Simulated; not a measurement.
AlSiH4ClO: molecular dynamics (part 1 of 4)

System: AlSiH4ClO.
Method: RKS PBE-D4/STO-3G.

It belongs to a series of runs on one base structure; here: dynamics from the start. Figures and captions count atoms from 1; the log counts them from 0 in places.

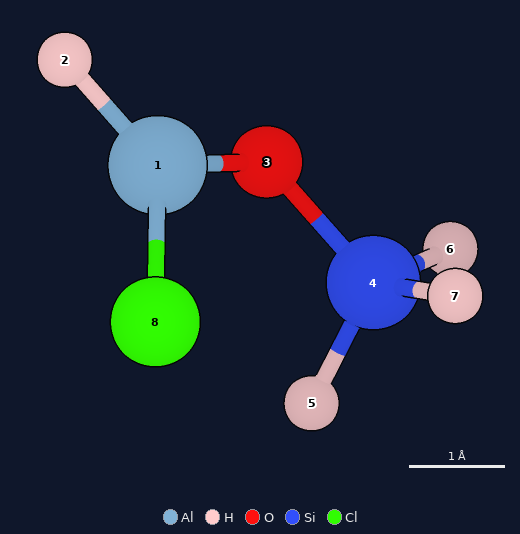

*The input geometry (ball-and-stick view, seen at a tilt; atoms are numbered from 1 in the order of the input). Sticks mark near contacts.*

Bond lengths as drawn: Al–Cl 2.10 Å, Al–H 1.50 Å, Al–O 1.68 Å, H–Si 1.46 Å and O–Si 1.72 Å.

Input:
```yaml
crystal:
  periodic: [false, false, false]
  atoms:
    - { symbol: Al, position_ang: [0.14079, 0.032975, 0.156564] }
    - { symbol: H, position_ang: [-0.319126, 1.163311, 1.027442] }
    - { symbol: O, position_ang: [1.710725, -0.016261, -0.4472] }
    - { symbol: Si, position_ang: [2.241174, -1.313694, -1.442379] }
    - { symbol: H, position_ang: [1.458409, -1.419688, -2.672026] }
    - { symbol: H, position_ang: [3.62446, -1.0142, -1.789833] }
    - { symbol: H, position_ang: [2.197919, -2.594911, -0.740468] }
    - { symbol: Cl, position_ang: [-1.158151, -1.539032, -0.347198] }
basis:
  gaussian: { orbitals: STO-3G }
hamiltonian:
  xc: pbe
  dispersion: d4
md:
  timestep: 0.25
  n_steps: 250
  ensemble: nvt_langevin
  temperature: 700.0
  initial_velocities: maxwell_boltzmann
  seed: 830736
  friction: 0.01
```

Run on 1 thread of AMD EPYC (Zen 5), 32 GiB of memory available, shared host.

Command:
```bash
dft run input.yaml --threads 1 --pin off --max-ram 2048MiB --backend cpu --events-out ev --progress --plain --runs-dir out
```

Output:
```
Engine: dft, x86_64-unknown-linux-gnu
Functional definition: PBE
  parameter kappa = 0.804
  parameter beta = 0.06672455060314922
  exchange = pbe_x(kappa = kappa, mu = beta*pi^2/3)
  correlation = pbe_c(beta = beta)
465 factors; integrals over basis functions are off by at most 1.2e-5 eV
mean field evaluation 1: about -28756.3248 eV, gradient 3.7e1 eV
mean field evaluation 2: about -28729.5930 eV, gradient 1.1e2 eV
mean field evaluation 4: about -28761.0509 eV, gradient 5.7e0 eV
mean field evaluation 8: about -28761.1160 eV, gradient 3.2e-2 eV
mean field -28761.11604429 eV, -1056.9515196431 hartree, gradient 1.7e-5 eV, S^2 0.000000; 0 other end points of the search recorded, 0 dependent functions left out
the calculation of the forces begins
reference -28761.11606520 eV, -1056.9515204115 hartree; 28, 28 occupied and 8, 8 virtual orbitals, 465 factors
md step     0: t =     0.00 fs  T =   612.5 K  F+E_penalty+E_count = -28761.30553426 eV  E_kin = 0.633374 eV  (22 SCF iters)
these checks for a lower state are left out or cut short: starts, cluster_reference, orbital_swaps, neighbouring_geometries, increment
465 factors; integrals over basis functions are off by at most 1.2e-5 eV
mean field evaluation 16: about -28761.1141 eV, gradient 2.4e-1 eV
mean field -28761.11432280 eV, -1056.9514563795 hartree, gradient 2.6e-5 eV, S^2 0.000000; 0 other end points of the search recorded, 0 dependent functions left out
the calculation of the forces begins
reference -28761.11434375 eV, -1056.9514571493 hartree; 28, 28 occupied and 8, 8 virtual orbitals, 465 factors
md step     1: t =     0.25 fs  T =   663.5 K  F+E_penalty+E_count = -28761.30378964 eV  E_kin = 0.686155 eV  (18 SCF iters)
[... from here on the SCF iterations and repeated set-up lines of each step are left out, up to the last step ...]
md step     2: t =     0.50 fs  T =   677.7 K  F+E_penalty+E_count = -28761.29853645 eV  E_kin = 0.700772 eV  (18 SCF iters)
md step     3: t =     0.75 fs  T =   699.9 K  F+E_penalty+E_count = -28761.28994595 eV  E_kin = 0.723743 eV  (19 SCF iters)
md step     4: t =     1.00 fs  T =   672.5 K  F+E_penalty+E_count = -28761.27822970 eV  E_kin = 0.695461 eV  (20 SCF iters)
md step     5: t =     1.25 fs  T =   662.1 K  F+E_penalty+E_count = -28761.26366621 eV  E_kin = 0.684674 eV  (19 SCF iters)
md step     6: t =     1.50 fs  T =   658.6 K  F+E_penalty+E_count = -28761.24644168 eV  E_kin = 0.681086 eV  (19 SCF iters)
md step     7: t =     1.75 fs  T =   625.4 K  F+E_penalty+E_count = -28761.22727631 eV  E_kin = 0.646751 eV  (19 SCF iters)
md step     8: t =     2.00 fs  T =   612.8 K  F+E_penalty+E_count = -28761.20727244 eV  E_kin = 0.633659 eV  (19 SCF iters)
md step     9: t =     2.25 fs  T =   584.2 K  F+E_penalty+E_count = -28761.18726573 eV  E_kin = 0.604083 eV  (19 SCF iters)
md step    10: t =     2.50 fs  T =   570.1 K  F+E_penalty+E_count = -28761.16816543 eV  E_kin = 0.589563 eV  (19 SCF iters)
md step    11: t =     2.75 fs  T =   564.1 K  F+E_penalty+E_count = -28761.15028288 eV  E_kin = 0.583337 eV  (19 SCF iters)
md step    12: t =     3.00 fs  T =   584.5 K  F+E_penalty+E_count = -28761.13255786 eV  E_kin = 0.604466 eV  (19 SCF iters)
md step    13: t =     3.25 fs  T =   562.0 K  F+E_penalty+E_count = -28761.11457997 eV  E_kin = 0.581113 eV  (19 SCF iters)
md step    14: t =     3.50 fs  T =   541.3 K  F+E_penalty+E_count = -28761.09630174 eV  E_kin = 0.559702 eV  (19 SCF iters)
md step    15: t =     3.75 fs  T =   546.5 K  F+E_penalty+E_count = -28761.07766925 eV  E_kin = 0.565121 eV  (18 SCF iters)
md step    16: t =     4.00 fs  T =   534.1 K  F+E_penalty+E_count = -28761.05949225 eV  E_kin = 0.552334 eV  (18 SCF iters)
md step    17: t =     4.25 fs  T =   499.0 K  F+E_penalty+E_count = -28761.04227701 eV  E_kin = 0.516022 eV  (18 SCF iters)
md step    18: t =     4.50 fs  T =   477.8 K  F+E_penalty+E_count = -28761.02630203 eV  E_kin = 0.494088 eV  (19 SCF iters)
md step    19: t =     4.75 fs  T =   443.3 K  F+E_penalty+E_count = -28761.01212942 eV  E_kin = 0.458412 eV  (18 SCF iters)
md step    20: t =     5.00 fs  T =   430.7 K  F+E_penalty+E_count = -28761.00019444 eV  E_kin = 0.445356 eV  (18 SCF iters)
md step    21: t =     5.25 fs  T =   422.4 K  F+E_penalty+E_count = -28760.99016920 eV  E_kin = 0.436786 eV  (18 SCF iters)
md step    22: t =     5.50 fs  T =   396.5 K  F+E_penalty+E_count = -28760.98178183 eV  E_kin = 0.410020 eV  (18 SCF iters)
md step    23: t =     5.75 fs  T =   402.5 K  F+E_penalty+E_count = -28760.97476647 eV  E_kin = 0.416220 eV  (23 SCF iters)
md step    24: t =     6.00 fs  T =   414.5 K  F+E_penalty+E_count = -28760.96801568 eV  E_kin = 0.428624 eV  (18 SCF iters)
md step    25: t =     6.25 fs  T =   406.1 K  F+E_penalty+E_count = -28760.96147663 eV  E_kin = 0.419911 eV  (19 SCF iters)
md step    26: t =     6.50 fs  T =   409.3 K  F+E_penalty+E_count = -28760.95531503 eV  E_kin = 0.423219 eV  (18 SCF iters)
md step    27: t =     6.75 fs  T =   445.4 K  F+E_penalty+E_count = -28760.94914957 eV  E_kin = 0.460617 eV  (18 SCF iters)
md step    28: t =     7.00 fs  T =   434.2 K  F+E_penalty+E_count = -28760.94325129 eV  E_kin = 0.448961 eV  (18 SCF iters)
md step    29: t =     7.25 fs  T =   428.3 K  F+E_penalty+E_count = -28760.93756627 eV  E_kin = 0.442871 eV  (18 SCF iters)
md step    30: t =     7.50 fs  T =   440.3 K  F+E_penalty+E_count = -28760.93122844 eV  E_kin = 0.455304 eV  (18 SCF iters)
md step    31: t =     7.75 fs  T =   402.9 K  F+E_penalty+E_count = -28760.92440277 eV  E_kin = 0.416581 eV  (19 SCF iters)
md step    32: t =     8.00 fs  T =   401.0 K  F+E_penalty+E_count = -28760.91735815 eV  E_kin = 0.414639 eV  (18 SCF iters)
md step    33: t =     8.25 fs  T =   392.3 K  F+E_penalty+E_count = -28760.91024977 eV  E_kin = 0.405638 eV  (19 SCF iters)
md step    34: t =     8.50 fs  T =   369.0 K  F+E_penalty+E_count = -28760.90332636 eV  E_kin = 0.381579 eV  (18 SCF iters)
md step    35: t =     8.75 fs  T =   351.2 K  F+E_penalty+E_count = -28760.89607462 eV  E_kin = 0.363193 eV  (18 SCF iters)
md step    36: t =     9.00 fs  T =   321.7 K  F+E_penalty+E_count = -28760.88971139 eV  E_kin = 0.332620 eV  (18 SCF iters)
md step    37: t =     9.25 fs  T =   331.9 K  F+E_penalty+E_count = -28760.88516158 eV  E_kin = 0.343188 eV  (18 SCF iters)
md step    38: t =     9.50 fs  T =   321.4 K  F+E_penalty+E_count = -28760.88259959 eV  E_kin = 0.332364 eV  (18 SCF iters)
md step    39: t =     9.75 fs  T =   343.0 K  F+E_penalty+E_count = -28760.88176938 eV  E_kin = 0.354641 eV  (19 SCF iters)
md step    40: t =    10.00 fs  T =   340.2 K  F+E_penalty+E_count = -28760.88170482 eV  E_kin = 0.351802 eV  (18 SCF iters)
md step    41: t =    10.25 fs  T =   343.4 K  F+E_penalty+E_count = -28760.88236303 eV  E_kin = 0.355107 eV  (18 SCF iters)
md step    42: t =    10.50 fs  T =   357.4 K  F+E_penalty+E_count = -28760.88440314 eV  E_kin = 0.369595 eV  (18 SCF iters)
md step    43: t =    10.75 fs  T =   357.7 K  F+E_penalty+E_count = -28760.88751412 eV  E_kin = 0.369937 eV  (18 SCF iters)
md step    44: t =    11.00 fs  T =   372.9 K  F+E_penalty+E_count = -28760.89192357 eV  E_kin = 0.385602 eV  (18 SCF iters)
md step    45: t =    11.25 fs  T =   358.5 K  F+E_penalty+E_count = -28760.89833209 eV  E_kin = 0.370693 eV  (18 SCF iters)
md step    46: t =    11.50 fs  T =   359.8 K  F+E_penalty+E_count = -28760.90680696 eV  E_kin = 0.372064 eV  (18 SCF iters)
md step    47: t =    11.75 fs  T =   349.3 K  F+E_penalty+E_count = -28760.91702910 eV  E_kin = 0.361172 eV  (18 SCF iters)
md step    48: t =    12.00 fs  T =   335.6 K  F+E_penalty+E_count = -28760.92873803 eV  E_kin = 0.347012 eV  (18 SCF iters)
md step    49: t =    12.25 fs  T =   349.9 K  F+E_penalty+E_count = -28760.94206485 eV  E_kin = 0.361831 eV  (22 SCF iters)
md step    50: t =    12.50 fs  T =   359.6 K  F+E_penalty+E_count = -28760.95666841 eV  E_kin = 0.371874 eV  (19 SCF iters)
md step    51: t =    12.75 fs  T =   388.2 K  F+E_penalty+E_count = -28760.97246930 eV  E_kin = 0.401398 eV  (18 SCF iters)
md step    52: t =    13.00 fs  T =   425.5 K  F+E_penalty+E_count = -28760.98912904 eV  E_kin = 0.439968 eV  (18 SCF iters)
md step    53: t =    13.25 fs  T =   437.2 K  F+E_penalty+E_count = -28761.00658342 eV  E_kin = 0.452127 eV  (18 SCF iters)
md step    54: t =    13.50 fs  T =   455.6 K  F+E_penalty+E_count = -28761.02426100 eV  E_kin = 0.471083 eV  (18 SCF iters)
md step    55: t =    13.75 fs  T =   479.0 K  F+E_penalty+E_count = -28761.04142032 eV  E_kin = 0.495312 eV  (18 SCF iters)
md step    56: t =    14.00 fs  T =   517.5 K  F+E_penalty+E_count = -28761.05806449 eV  E_kin = 0.535113 eV  (18 SCF iters)
md step    57: t =    14.25 fs  T =   544.3 K  F+E_penalty+E_count = -28761.07328579 eV  E_kin = 0.562812 eV  (18 SCF iters)
md step    58: t =    14.50 fs  T =   585.9 K  F+E_penalty+E_count = -28761.08626465 eV  E_kin = 0.605886 eV  (18 SCF iters)
md step    59: t =    14.75 fs  T =   605.9 K  F+E_penalty+E_count = -28761.09731061 eV  E_kin = 0.626599 eV  (18 SCF iters)
md step    60: t =    15.00 fs  T =   615.7 K  F+E_penalty+E_count = -28761.10664424 eV  E_kin = 0.636688 eV  (18 SCF iters)
md step    61: t =    15.25 fs  T =   647.1 K  F+E_penalty+E_count = -28761.11446489 eV  E_kin = 0.669194 eV  (18 SCF iters)
md step    62: t =    15.50 fs  T =   662.7 K  F+E_penalty+E_count = -28761.12065212 eV  E_kin = 0.685293 eV  (18 SCF iters)
md step    63: t =    15.75 fs  T =   697.5 K  F+E_penalty+E_count = -28761.12430849 eV  E_kin = 0.721269 eV  (18 SCF iters)
md step    64: t =    16.00 fs  T =   691.4 K  F+E_penalty+E_count = -28761.12509122 eV  E_kin = 0.714971 eV  (19 SCF iters)
md step    65: t =    16.25 fs  T =   669.3 K  F+E_penalty+E_count = -28761.12299852 eV  E_kin = 0.692084 eV  (19 SCF iters)
md step    66: t =    16.50 fs  T =   683.7 K  F+E_penalty+E_count = -28761.11863014 eV  E_kin = 0.707029 eV  (18 SCF iters)
md step    67: t =    16.75 fs  T =   664.3 K  F+E_penalty+E_count = -28761.11312385 eV  E_kin = 0.686965 eV  (18 SCF iters)
md step    68: t =    17.00 fs  T =   676.1 K  F+E_penalty+E_count = -28761.10648550 eV  E_kin = 0.699119 eV  (19 SCF iters)
md step    69: t =    17.25 fs  T =   699.4 K  F+E_penalty+E_count = -28761.09873179 eV  E_kin = 0.723262 eV  (18 SCF iters)
md step    70: t =    17.50 fs  T =   697.8 K  F+E_penalty+E_count = -28761.09047881 eV  E_kin = 0.721549 eV  (18 SCF iters)
md step    71: t =    17.75 fs  T =   681.8 K  F+E_penalty+E_count = -28761.08137544 eV  E_kin = 0.705048 eV  (19 SCF iters)
md step    72: t =    18.00 fs  T =   651.4 K  F+E_penalty+E_count = -28761.07131105 eV  E_kin = 0.673649 eV  (19 SCF iters)
md step    73: t =    18.25 fs  T =   657.6 K  F+E_penalty+E_count = -28761.06162893 eV  E_kin = 0.680011 eV  (18 SCF iters)
md step    74: t =    18.50 fs  T =   673.5 K  F+E_penalty+E_count = -28761.05222774 eV  E_kin = 0.696495 eV  (22 SCF iters)
md step    75: t =    18.75 fs  T =   664.7 K  F+E_penalty+E_count = -28761.04196584 eV  E_kin = 0.687357 eV  (18 SCF iters)
md step    76: t =    19.00 fs  T =   623.7 K  F+E_penalty+E_count = -28761.03116211 eV  E_kin = 0.644933 eV  (19 SCF iters)
md step    77: t =    19.25 fs  T =   615.9 K  F+E_penalty+E_count = -28761.02069034 eV  E_kin = 0.636871 eV  (19 SCF iters)
md step    78: t =    19.50 fs  T =   591.2 K  F+E_penalty+E_count = -28761.01102824 eV  E_kin = 0.611334 eV  (19 SCF iters)
md step    79: t =    19.75 fs  T =   573.9 K  F+E_penalty+E_count = -28761.00175480 eV  E_kin = 0.593477 eV  (19 SCF iters)
md step    80: t =    20.00 fs  T =   572.3 K  F+E_penalty+E_count = -28760.99215939 eV  E_kin = 0.591766 eV  (19 SCF iters)
md step    81: t =    20.25 fs  T =   568.0 K  F+E_penalty+E_count = -28760.98187478 eV  E_kin = 0.587384 eV  (20 SCF iters)
md step    82: t =    20.50 fs  T =   560.1 K  F+E_penalty+E_count = -28760.96992904 eV  E_kin = 0.579227 eV  (19 SCF iters)
md step    83: t =    20.75 fs  T =   553.4 K  F+E_penalty+E_count = -28760.95642313 eV  E_kin = 0.572225 eV  (20 SCF iters)
md step    84: t =    21.00 fs  T =   555.5 K  F+E_penalty+E_count = -28760.94195058 eV  E_kin = 0.574438 eV  (20 SCF iters)
md step    85: t =    21.25 fs  T =   538.2 K  F+E_penalty+E_count = -28760.92647051 eV  E_kin = 0.556505 eV  (19 SCF iters)
md step    86: t =    21.50 fs  T =   545.9 K  F+E_penalty+E_count = -28760.91007940 eV  E_kin = 0.564494 eV  (19 SCF iters)
md step    87: t =    21.75 fs  T =   539.8 K  F+E_penalty+E_count = -28760.89265659 eV  E_kin = 0.558241 eV  (19 SCF iters)
md step    88: t =    22.00 fs  T =   488.1 K  F+E_penalty+E_count = -28760.87562010 eV  E_kin = 0.504739 eV  (18 SCF iters)
md step    89: t =    22.25 fs  T =   494.7 K  F+E_penalty+E_count = -28760.85908981 eV  E_kin = 0.511508 eV  (19 SCF iters)
md step    90: t =    22.50 fs  T =   463.9 K  F+E_penalty+E_count = -28760.84203042 eV  E_kin = 0.479755 eV  (19 SCF iters)
md step    91: t =    22.75 fs  T =   450.1 K  F+E_penalty+E_count = -28760.82506056 eV  E_kin = 0.465394 eV  (19 SCF iters)
md step    92: t =    23.00 fs  T =   434.0 K  F+E_penalty+E_count = -28760.80839826 eV  E_kin = 0.448791 eV  (18 SCF iters)
md step    93: t =    23.25 fs  T =   432.2 K  F+E_penalty+E_count = -28760.79140222 eV  E_kin = 0.446931 eV  (18 SCF iters)
md step    94: t =    23.50 fs  T =   408.9 K  F+E_penalty+E_count = -28760.77470954 eV  E_kin = 0.422792 eV  (18 SCF iters)
md step    95: t =    23.75 fs  T =   402.1 K  F+E_penalty+E_count = -28760.75919726 eV  E_kin = 0.415833 eV  (19 SCF iters)
md step    96: t =    24.00 fs  T =   400.3 K  F+E_penalty+E_count = -28760.74504353 eV  E_kin = 0.413911 eV  (19 SCF iters)
md step    97: t =    24.25 fs  T =   373.3 K  F+E_penalty+E_count = -28760.73325778 eV  E_kin = 0.385977 eV  (19 SCF iters)
md step    98: t =    24.50 fs  T =   361.3 K  F+E_penalty+E_count = -28760.72417179 eV  E_kin = 0.373654 eV  (23 SCF iters)
md step    99: t =    24.75 fs  T =   369.5 K  F+E_penalty+E_count = -28760.71801978 eV  E_kin = 0.382077 eV  (19 SCF iters)
md step   100: t =    25.00 fs  T =   351.0 K  F+E_penalty+E_count = -28760.71524893 eV  E_kin = 0.362933 eV  (19 SCF iters)
md step   101: t =    25.25 fs  T =   338.2 K  F+E_penalty+E_count = -28760.71554859 eV  E_kin = 0.349675 eV  (18 SCF iters)
md step   102: t =    25.50 fs  T =   341.3 K  F+E_penalty+E_count = -28760.71911894 eV  E_kin = 0.352919 eV  (18 SCF iters)
md step   103: t =    25.75 fs  T =   345.4 K  F+E_penalty+E_count = -28760.72664912 eV  E_kin = 0.357183 eV  (18 SCF iters)
md step   104: t =    26.00 fs  T =   360.8 K  F+E_penalty+E_count = -28760.73853508 eV  E_kin = 0.373061 eV  (18 SCF iters)
md step   105: t =    26.25 fs  T =   397.2 K  F+E_penalty+E_count = -28760.75599889 eV  E_kin = 0.410740 eV  (18 SCF iters)
md step   106: t =    26.50 fs  T =   436.2 K  F+E_penalty+E_count = -28760.77790077 eV  E_kin = 0.451104 eV  (18 SCF iters)
md step   107: t =    26.75 fs  T =   478.8 K  F+E_penalty+E_count = -28760.80318651 eV  E_kin = 0.495076 eV  (18 SCF iters)
md step   108: t =    27.00 fs  T =   509.5 K  F+E_penalty+E_count = -28760.83170220 eV  E_kin = 0.526909 eV  (19 SCF iters)
md step   109: t =    27.25 fs  T =   557.1 K  F+E_penalty+E_count = -28760.86123119 eV  E_kin = 0.576035 eV  (19 SCF iters)
md step   110: t =    27.50 fs  T =   571.5 K  F+E_penalty+E_count = -28760.89133000 eV  E_kin = 0.590995 eV  (19 SCF iters)
md step   111: t =    27.75 fs  T =   594.8 K  F+E_penalty+E_count = -28760.92139871 eV  E_kin = 0.615066 eV  (20 SCF iters)
md step   112: t =    28.00 fs  T =   609.4 K  F+E_penalty+E_count = -28760.94997694 eV  E_kin = 0.630185 eV  (19 SCF iters)
md step   113: t =    28.25 fs  T =   634.9 K  F+E_penalty+E_count = -28760.97670514 eV  E_kin = 0.656499 eV  (19 SCF iters)
md step   114: t =    28.50 fs  T =   643.2 K  F+E_penalty+E_count = -28761.00141711 eV  E_kin = 0.665105 eV  (19 SCF iters)
md step   115: t =    28.75 fs  T =   630.3 K  F+E_penalty+E_count = -28761.02361265 eV  E_kin = 0.651819 eV  (19 SCF iters)
md step   116: t =    29.00 fs  T =   628.4 K  F+E_penalty+E_count = -28761.04304660 eV  E_kin = 0.649838 eV  (19 SCF iters)
md step   117: t =    29.25 fs  T =   633.4 K  F+E_penalty+E_count = -28761.05953439 eV  E_kin = 0.655019 eV  (19 SCF iters)
md step   118: t =    29.50 fs  T =   648.7 K  F+E_penalty+E_count = -28761.07305610 eV  E_kin = 0.670767 eV  (19 SCF iters)
md step   119: t =    29.75 fs  T =   651.8 K  F+E_penalty+E_count = -28761.08360653 eV  E_kin = 0.673962 eV  (19 SCF iters)
md step   120: t =    30.00 fs  T =   679.0 K  F+E_penalty+E_count = -28761.09125312 eV  E_kin = 0.702119 eV  (19 SCF iters)
md step   121: t =    30.25 fs  T =   678.1 K  F+E_penalty+E_count = -28761.09629423 eV  E_kin = 0.701223 eV  (19 SCF iters)
md step   122: t =    30.50 fs  T =   686.3 K  F+E_penalty+E_count = -28761.09887859 eV  E_kin = 0.709725 eV  (19 SCF iters)
md step   123: t =    30.75 fs  T =   684.5 K  F+E_penalty+E_count = -28761.09910815 eV  E_kin = 0.707835 eV  (23 SCF iters)
md step   124: t =    31.00 fs  T =   662.6 K  F+E_penalty+E_count = -28761.09751900 eV  E_kin = 0.685160 eV  (19 SCF iters)
md step   125: t =    31.25 fs  T =   633.3 K  F+E_penalty+E_count = -28761.09455716 eV  E_kin = 0.654847 eV  (19 SCF iters)
md step   126: t =    31.50 fs  T =   629.0 K  F+E_penalty+E_count = -28761.09059039 eV  E_kin = 0.650410 eV  (19 SCF iters)
md step   127: t =    31.75 fs  T =   644.5 K  F+E_penalty+E_count = -28761.08534662 eV  E_kin = 0.666504 eV  (19 SCF iters)
md step   128: t =    32.00 fs  T =   645.2 K  F+E_penalty+E_count = -28761.07834939 eV  E_kin = 0.667188 eV  (19 SCF iters)
md step   129: t =    32.25 fs  T =   612.3 K  F+E_penalty+E_count = -28761.06946533 eV  E_kin = 0.633131 eV  (20 SCF iters)
md step   130: t =    32.50 fs  T =   590.7 K  F+E_penalty+E_count = -28761.06004759 eV  E_kin = 0.610786 eV  (20 SCF iters)
```

Timing: the PBE-D4/STO-3G dynamics run behind this (8 atoms in its input) took 2.4 min of wall time on one thread of AMD EPYC 9R45 (Zen 5). The machine was shared with other jobs. The program was a development build.
